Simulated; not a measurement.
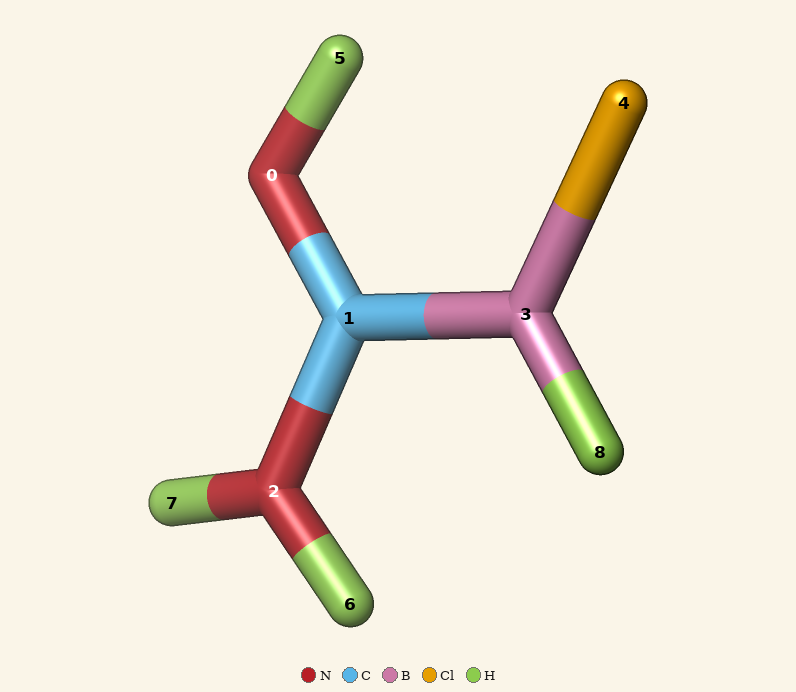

Starting geometry of the run. Atoms are numbered from 0, in the order of the input.

Input file:

```yaml
crystal:
  periodic: [false, false, false]
  atoms:
    - {symbol: N, position_ang: [1.162926, 0.580649, -0.949525]}
    - {symbol: C, position_ang: [0.319590, -0.039264, -0.210951]}
    - {symbol: N, position_ang: [0.532442, -1.350178, 0.114415]}
    - {symbol: B, position_ang: [-1.008510, 0.577976, 0.365781]}
    - {symbol: Cl, position_ang: [-1.484359, 2.183542, -0.082661]}
    - {symbol: H, position_ang: [0.831409, 1.523501, -1.136339]}
    - {symbol: H, position_ang: [0.022736, -1.762393, 0.873314]}
    - {symbol: H, position_ang: [1.428016, -1.748738, -0.116759]}
    - {symbol: H, position_ang: [-1.715652, -0.011292, 1.125626]}
basis:
  gaussian: {orbitals: "6-31G*"}
hamiltonian: {xc: {name: PBE}}
md: {timestep: 0.5 fs, n_steps: 30, ensemble: nvt_nose_hoover, temperature: 700, initial_velocities: maxwell_boltzmann, seed: 149}
```

Command:

```sh
dft run in.yaml --threads 2 --pin off --events-out ev --progress --plain --max-ram 4352MiB
```

What the program printed (its end):

```
mean field -17269.58014185 eV, -634.6453644712 hartree, gradient 1.3e-5 eV, S^2 0.000000; 0 other end points of the search recorded, 0 dependent functions left out
the calculation of the forces begins
reference -17269.58016719 eV, -634.6453654025 hartree; 23, 23 occupied and 64, 64 virtual orbitals, 1067 factors
1067 factors; their error is unknown
mean field -17269.58014185 eV, -634.6453644712 hartree, gradient 1.2e-5 eV, S^2 0.000000; 1 other end points of the search recorded, 0 dependent functions left out
the calculation of the forces begins
reference -17269.58016719 eV, -634.6453654025 hartree; 23, 23 occupied and 64, 64 virtual orbitals, 1067 factors
md step    30: t =    15.00 fs  T =   389.1 K  F+E_penalty+E_count = -17269.58014185 eV  E_kin = 0.352071 eV  conserved = -17269.23075967 eV  (52 SCF iters)
Total energy: -17269.58016719 eV, -634.6453654025 hartree
Atom 0 at     1.184197     0.624238    -1.007749 Å, force    -0.596682    -0.333016     0.689946 eV/Å
Atom 1 at     0.371161    -0.013101    -0.181389 Å, force     0.491526    -1.251531    -1.476024 eV/Å
Atom 2 at     0.489281    -1.390355     0.161504 Å, force     0.989815     1.249790    -0.545304 eV/Å
Atom 3 at    -0.981800     0.522166     0.276427 Å, force     0.131812     1.895606     0.060119 eV/Å
Atom 4 at    -1.494563     2.192493    -0.062787 Å, force     0.031895    -0.380207    -0.142617 eV/Å
Atom 5 at     0.693064     1.531736    -1.211642 Å, force     0.610728    -0.406845     0.179092 eV/Å
Atom 6 at    -0.157462    -1.712858     0.869215 Å, force     0.118381    -0.182725     0.297092 eV/Å
Atom 7 at     1.399518    -1.878286     0.084254 Å, force    -0.566713     0.346892     0.001251 eV/Å
Atom 8 at    -1.606512    -0.014941     1.065792 Å, force    -1.210762    -0.937964     0.936445 eV/Å
Dipole moment:    -0.173921    -0.394500     0.368186 e Å
```

Self-consistency was reached.

The calculation behind this (9 atoms in its input) took 48 s (wall time) on 2 threads of Arm Neoverse V1. The host was shared with other jobs. The program was a development build.
